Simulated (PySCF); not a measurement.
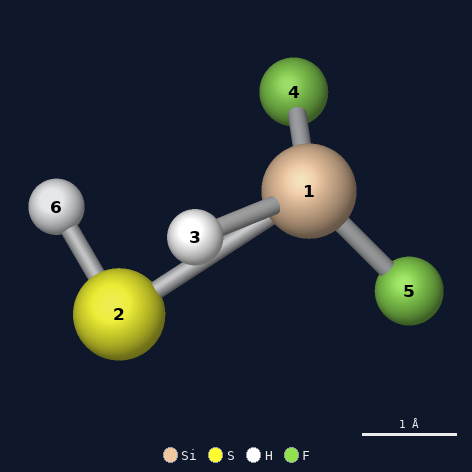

Orthographic view with a scale bar. The geometry was computed by a saddle-point search with PBE0-D4/def2-TZVP.

Write Cartesian coordinates in Å in the frame of the picture: x to the right, y up, z towards the viewer, origin at the mean of the atomic positions.

```xyz
6
F2H2SSi
Si   0.84   0.33   0.25
S   -1.19  -0.99  -0.04
H   -0.38  -0.16   1.21
F    0.68   1.39  -0.93
F    1.91  -0.74  -0.25
H   -1.86   0.16  -0.24
```

Time and hardware: a run of the calculation behind this (6 atoms in its input) took 54 s of wall time on 4 threads of Arm Neoverse V2. The host was shared, so the time is rough.
